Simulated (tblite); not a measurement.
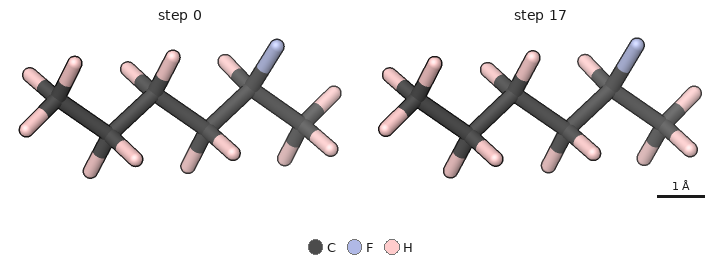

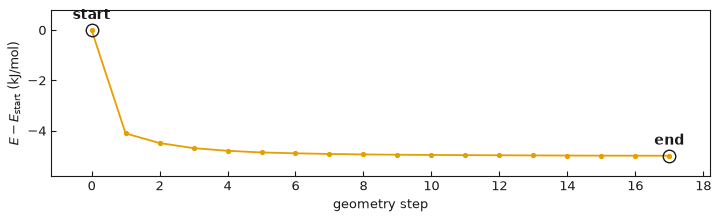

First and last geometry of a relaxation of C$_{6}$H$_{13}$F, with the history of the run. The picture is a stick view, seen at a tilt.

Method: GFN2-xTB geometry optimisation, gas phase in tblite 0.8.0. 

Read the history and describe the run.

It converged. After 17 geometry steps the energy has fallen by 4.99 kJ/mol. The largest move after the best rigid fit is that of the F atom, 0.027 Å. By element the largest moves are F 0.027 Å, H 0.024 Å, C 0.022 Å. Near-neighbour distances that change, for instance: C–F 1.360 → 1.387 Å, C–C 1.503 → 1.524 Å, C–H 1.106 → 1.092 Å, C–C 1.531 → 1.527 Å. Among the angles between lasting bonds that change: C–C–H 110.6° → 108.2°, H–C–H 106.4° → 108.6°. Cost: 0.1 s on 1 thread of AMD EPYC 7B13, on a shared host.
